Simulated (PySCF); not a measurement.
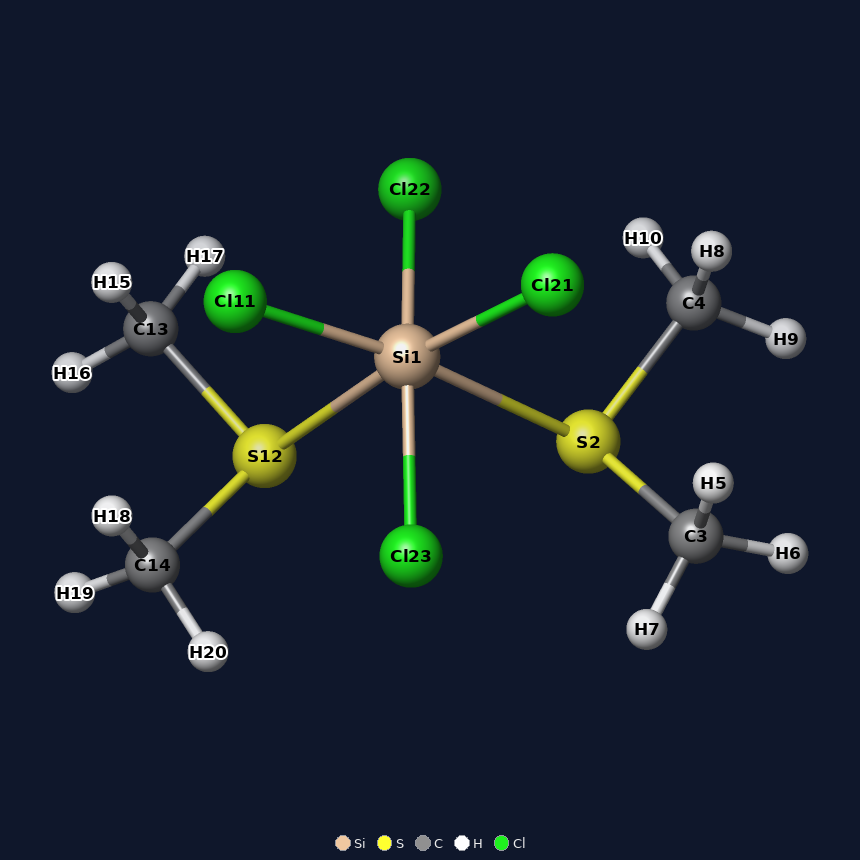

The geometry was computed by an optimisation with PBE0-D3(BJ)/def2-SVP. No frequency run is at hand to confirm it as a minimum. Level of theory: delta-SCF UKS SCAN, pcX-2 on the ionised atom (unc-x2c-TZVPall on a metal), pcseg-1 elsewhere, spin-free X2C (PySCF 2.14.0).

Give the core-electron binding energies (to vacuum; p and d levels without spin–orbit splitting) of Si1 1s, Si1 2p, S2 1s, S2 2p, C3 1s, Cl11 1s, Cl11 2p, Cl22 1s, Cl22 2p.

| atom | level | binding energy (eV) |
| --- | --- | --- |
| Si1 | 1s | 1849.2 |
| Si1 | 2p | 109.0 |
| S2 | 1s | 2478.0 |
| S2 | 2p | 170.5 |
| C3 | 1s | 291.5 |
| Cl11 | 1s | 2827.5 |
| Cl11 | 2p | 205.5 |
| Cl22 | 1s | 2827.5 |
| Cl22 | 2p | 205.4 |

Time and hardware: the PySCF run behind this (23 atoms in its input) took 84 s of wall time on 2 threads of AMD EPYC 9R45, with a peak memory of 1.7 GiB. The host was shared with other jobs.
